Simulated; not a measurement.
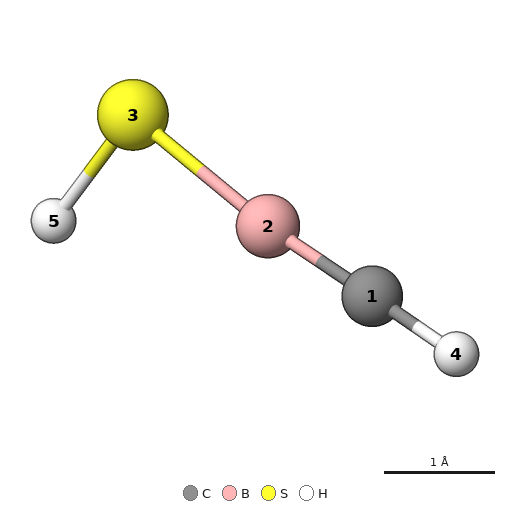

The atoms are numbered. Charge −1, singlet. The geometry was computed by an optimisation with PBE-D4/def2-SVPD. No frequency run is at hand to confirm it as a minimum.

Question: What is the geometry at B2?

Answer: B2 has 2 neighbours (C1 at 1.34, S3 at 1.82 Å); the arrangement is linear.

Question: How are the neighbours of atom 1 arranged?

Answer: C1 has 2 neighbours (B2 at 1.34, H4 at 1.09 Å); the arrangement is linear.

Question: How are the neighbours of atom 3 arranged?

Answer: S3 has 2 neighbours (B2 at 1.82, H5 at 1.37 Å); the arrangement is bent.

Run time: the calculation behind this (5 atoms in its input) took 7 s on 2 threads of Arm Neoverse V2. The host was shared with other jobs. The program was a development build.
